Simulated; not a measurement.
## Single-point calculation, with input and output: LuBrCl

LuBrCl (slab, 3 atoms in the cell), computed with DFT, PBE, dispersion d4, plane waves, PAW, no spin polarisation.

Figures and captions count atoms from 1; the log counts them from 0 in places.

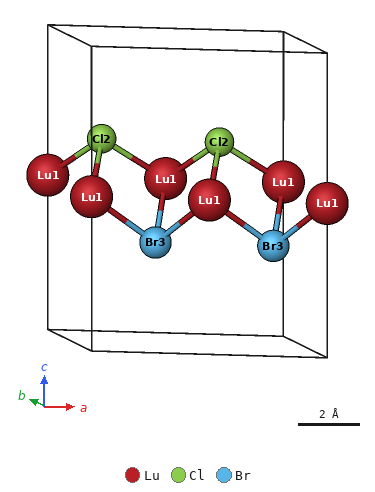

Figure 1. The structure (ball-and-stick view of the 2 × 1 repeat of the cell, with the vacuum cut short, seen slightly off an axis; atoms are numbered from 1 in the order of the input). Near neighbours in the crystal (not all of them lie inside the picture): Lu has 3 Br at 2.82 Å and 3 Cl at 2.71 Å; Cl has 3 Lu at 2.71 Å; Br has 3 Lu at 2.82 Å.

## The input
```yaml
crystal:
  lattice:
    - [3.9106786589, 0.0, 0.0]
    - [-1.9553393294, 3.3867470647, 0.0]
    - [0.0, 0.0, 32.0]
  atoms:
    - { symbol: Lu, position: [0.0, 0.0, 0.5020580188] }
    - { symbol: Cl, position: [0.3333333333, 0.6666666667, 0.548900144] }
    - { symbol: Br, position: [0.6666666667, 0.3333333333, 0.4490418372] }
  periodic: [true, true, false]
basis:
  ecutwfc: 420
kpoints:
  mp_grid: { grid: [15, 15, 1] }
hamiltonian:
  xc: pbe
  dispersion: d4
scf:
  occupations: { method: cold, width: 0.15 }
output:
  forces: true
  eigenvalues: true
  stress: true
```

Hardware: 4 threads of AMD EPYC (Zen 4), 16 GiB of memory available, shared host.

Command:
```bash
dft run input.yaml --threads 4 --pin off --max-ram 10240MiB --backend cpu --events-out ev --progress --plain --runs-dir out
```

## Output
```
Engine: dft, x86_64-unknown-linux-gnu
Pseudopotentials: kind: paw
Pseudopotential: Lu, paw, valence charge 25, recommended cutoff 420 eV (normal), Lu.paw
Pseudopotential: Cl, paw, valence charge 7, recommended cutoff 420 eV (normal), Cl.paw
Pseudopotential: Br, paw, valence charge 7, recommended cutoff 420 eV (normal), Br.paw
Functional definition: PBE
  parameter kappa = 0.804
  parameter beta = 0.06672455060314922
  exchange = pbe_x(kappa = kappa, mu = beta*pi^2/3)
  correlation = pbe_c(beta = beta)
Crystal: 3 atoms, lattice volume = 423.823 Å³
Basis set: ecut = 420 eV, 8411 PW (Γ), exchange–correlation on 54×54×432 points (8 copies of the dense FFT grid, shifted against one another)
Bands: 24, of which v1, the nominal top of the filled ones, is band 20 counted from 1 (19 counted from 0)
Symmetry: 6 space group operations
Space group: P3m1 (ITA 156), of the structure as read, at distance tolerance 7.5e-5 Å
k-points: 27 of 225 (time reversal used)
Non-local potential: Lu, projectors of the file, l = 0: 3, l = 1: 2, l = 2: 2, l = 3: 3
Non-local potential: Cl, projectors of the file, l = 0: 2, l = 1: 2, l = 2: 2
Non-local potential: Br, projectors of the file, l = 0: 2, l = 1: 2, l = 2: 2
PAW form: soft (Blöchl's): semilocal exchange-correlation on the pseudo side does not see the compensation charge
PAW one-centre angular grid: Lu, 590 points (default); XC on 64 Gauss nodes
PAW one-centre angular grid: Cl, 110 points (default); XC on 64 Gauss nodes
PAW one-centre angular grid: Br, 110 points (default); XC on 64 Gauss nodes
Initial density: superposition of atomic densities (neutral atoms: chi_scale 0, normalization atom), corrected by the library's trained network
Initial wavefunctions: pseudopotential atomic-orbital guess
Functional: x = pbe(κ = 0.804, μ = 0.2195149727645171), c = pbe(β = 0.06672455060314922)
SCF iter   1: F=—  HF=-18600.307556 eV  |F-HF|=—  |Δ(HF+E_count)|=         —  Δρ=1.74e-3  dr2=2.53e-2  ethr=1.77e-3  ⟨swp⟩=10.4  Hψ=4649  notcnv=0
preconditioner: auto → LDOS  [metal: Δε(μ)=0.039 eV  Ē_g=9.666 eV  σ=0.150 eV  W_gap=0.18  n_scr=18 (ndim 8)  ℏωp=10.0 eV  f_vac=0.790  D(μ)=1.41/eV (n_scr^D=6)  β→1.0]
SCF iter   2: F=—  HF=-18600.306332 eV  |F-HF|=—  |Δ(HF+E_count)|=   1.22e-3  S|Δr|=    0.00e0  Δρ=1.38e-3  dr2=9.49e-3  ethr=6.49e-5  ⟨swp⟩=3.1  Hψ=1785  notcnv=0
SCF iter   3: F=—  HF=-18600.303873 eV  |F-HF|=—  |Δ(HF+E_count)|=   2.46e-3  S|Δr|=    0.00e0  Δρ=5.77e-4  dr2=1.52e-3  ethr=2.43e-5  ⟨swp⟩=3.3  Hψ=1571  notcnv=0
SCF iter   4: F=—  HF=-18600.302744 eV  |F-HF|=—  |Δ(HF+E_count)|=   1.13e-3  S|Δr|=    0.00e0  Δρ=1.97e-4  dr2=2.54e-4  ethr=3.89e-6  ⟨swp⟩=3.5  Hψ=1918  notcnv=0
SCF iter   5: F=—  HF=-18600.302722 eV  |F-HF|=—  |Δ(HF+E_count)|=   2.16e-5  S|Δr|=    0.00e0  Δρ=6.23e-5  dr2=2.37e-5  ethr=6.50e-7  ⟨swp⟩=2.5  Hψ=1141  notcnv=0
SCF iter   6: F=—  HF=-18600.302854 eV  |F-HF|=—  |Δ(HF+E_count)|=   1.32e-4  S|Δr|=    0.00e0  Δρ=1.89e-5  dr2=1.70e-6  ethr=6.07e-8  ⟨swp⟩=3.1  Hψ=1308  notcnv=0
SCF iter   7: F=—  HF=-18600.302856 eV  |F-HF|=—  |Δ(HF+E_count)|=   1.69e-6  S|Δr|=    0.00e0  Δρ=4.28e-6  dr2=1.01e-7  ethr=4.36e-9  ⟨swp⟩=3.1  Hψ=1492  notcnv=0
SCF iter   8: F=-18600.302856 eV  HF=-18600.302856 eV  |F-HF|=3.45e-8  |Δ(HF+E_count)|=   1.99e-7  S|Δr|=    0.00e0  Δρ=1.28e-6  dr2=1.07e-8  ethr=2.56e-10  ⟨swp⟩=14.6  Hψ=4650  notcnv=0
SCF 1 converged in 8 iterations: F = -18600.302856 eV  dr2 = 1.07e-8
  greatest PAW one-centre occupation: 0.998 electrons in one spin orbital (limit 2), on the Lu atom at site 0 (counted from 0), in its partial waves of l = 0
```

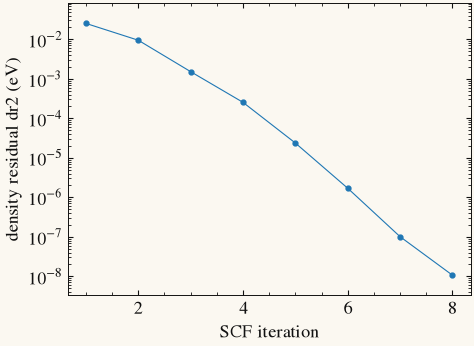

Figure 2. Convergence of the self-consistent field: density residual dr2 against the SCF iteration. The residual falls at every step.

```
SCF converged after 8 iterations
Stability not checked: this state was not tested for a lower state beside it, because cold or Methfessel-Paxton smearing, or corrected tetrahedra, fill the levels in a way that the test cannot read (fill_not_monotonic; see scf.lower_state_search)
Free energy (F): -18600.302856 eV
Harris-Foulkes:  -18600.302856 eV  (|F-HF|=3.45e-8)
Internal energy: -18600.302456 eV  (E = F + TS)
E sigma→0 (E₀):  -18600.302723 eV
Entropy (-TS):   -0.000400 eV (-0.133 meV/atom)
Fermi energy:    -2.833729 eV
--- Per-component energies (eV) ---
  E_band       = -640.891041
  E_kinetic    = 713.961131
  E_local      = -78106.947812  (includes V_loc(G=0)·N_el)
  E_nonlocal   = 674.920193
  E_hartree    = 38108.166522
  E_xc         = -590.024905
  E_vxc        = -484.270988  (∫ρ·V_xc dr)
  E_paw        = -10279.777048  (= ΣΔE_a)
  E_vpaw       = 345.117730  (= ΣTr[D̂ρ^β])
  E_aug_tail   = 0.000128  (compensation charges beyond the density's cutoff)
  E_ewald      = 30879.882450
  E_disp       = -0.483115  (pairwise vdW)
  E_smearing   = -0.000400  (= −TS)
  E_closure    = -0.000000  (closes the sum)
  Σ components = -18600.302856   (vs F -18600.302856, Δ=0.00e0)
--- Forces (eV/Å), atoms counted from 1 ---
  atom   1  Lu    -0.00000000    -0.00000000    -0.00134472
  atom   2  Cl    -0.00000000     0.00000000    -0.00601401
  atom   3  Br     0.00000000    -0.00000000     0.00738935
  max |Σ_I F_I| component: 3.06e-5 eV/Å
--- 2D stress c σ (N/m, compression-positive) ---
       -2.542032      -0.000000       0.000000
       -0.000000      -2.542032      -0.000000
        0.000000       0.000000       0.000000
  P = ½ c Tr σ = -2.5420 N/m
--- Band table (eV; the first three rows and the last of 27) ---
  k-point 0: bands = ["-60.8204", "-31.5733", "-31.5008", "-31.5008", "-21.2052", "-20.5894", "-10.3912", "-9.7218", "-9.7215", "-9.7215", "-9.5566", "-9.5470", "-9.5470", "-9.5298", "-9.0749", "-9.0749", "-8.2966", "-7.6695", "-7.6695", "-2.5971", "-2.1674", "-2.1674", "-2.1592", "-0.8463"]
  k-point 1: bands = ["-60.8202", "-31.5716", "-31.5075", "-31.5021", "-21.1880", "-20.5862", "-10.3616", "-9.7363", "-9.7201", "-9.7119", "-9.5560", "-9.5479", "-9.5460", "-9.5344", "-9.1460", "-9.0693", "-8.2659", "-7.8009", "-7.7032", "-2.4534", "-2.2590", "-2.1045", "-2.0932", "-0.9512"]
  k-point 2: bands = ["-60.8198", "-31.5668", "-31.5262", "-31.5060", "-21.1407", "-20.5756", "-10.2833", "-9.7645", "-9.7161", "-9.6995", "-9.5548", "-9.5527", "-9.5434", "-9.5433", "-9.2960", "-9.0569", "-8.2832", "-8.0737", "-7.7929", "-2.5406", "-2.0960", "-1.8829", "-1.8717", "-1.0198"]
  k-point 26: bands = ["-60.8163", "-31.6067", "-31.6006", "-31.5282", "-20.8683", "-20.3724", "-10.1418", "-9.9518", "-9.6590", "-9.6351", "-9.6071", "-9.5832", "-9.5352", "-9.5097", "-9.4817", "-9.4537", "-9.0020", "-8.8929", "-8.6860", "-1.8518", "-1.6309", "-1.5154", "0.3358", "0.6218"]
```

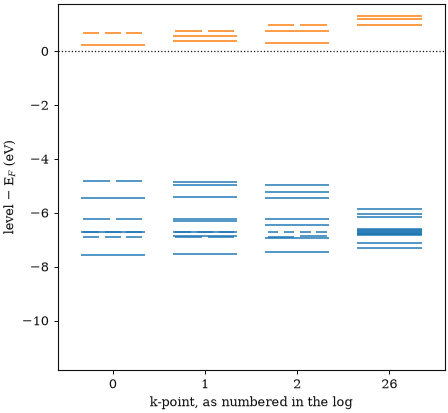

Figure 3. Kohn–Sham levels near the Fermi level (dotted) at the few k-points that the log prints; levels within 0.02 eV of each other stand side by side. The system is metallic on the full mesh.

## Key numbers

- outcome: converged
- electrons treated: 39
- free energy: −18600.3029 eV
- Fermi energy: −2.834 eV
- gap on the k-point mesh: none (metallic)
- largest force (length of the vector): 0.007 eV/Å
- wall time: 4.7 s (CPU time 17 s)
- peak memory: 0.82 GiB

## Remarks

Settings chosen away from the usual ones: hamiltonian.dispersion set to d4 (from d3bj); scf.occupations.width removed; scf.occupations.method set to tetrahedron_uncorrected (from gaussian); scf.occupations.method set to cold (from tetrahedron_uncorrected); scf.occupations.width set to 0.15. The cell holds an odd number of electrons but the run has no spin polarisation, so it comes out as a metal.
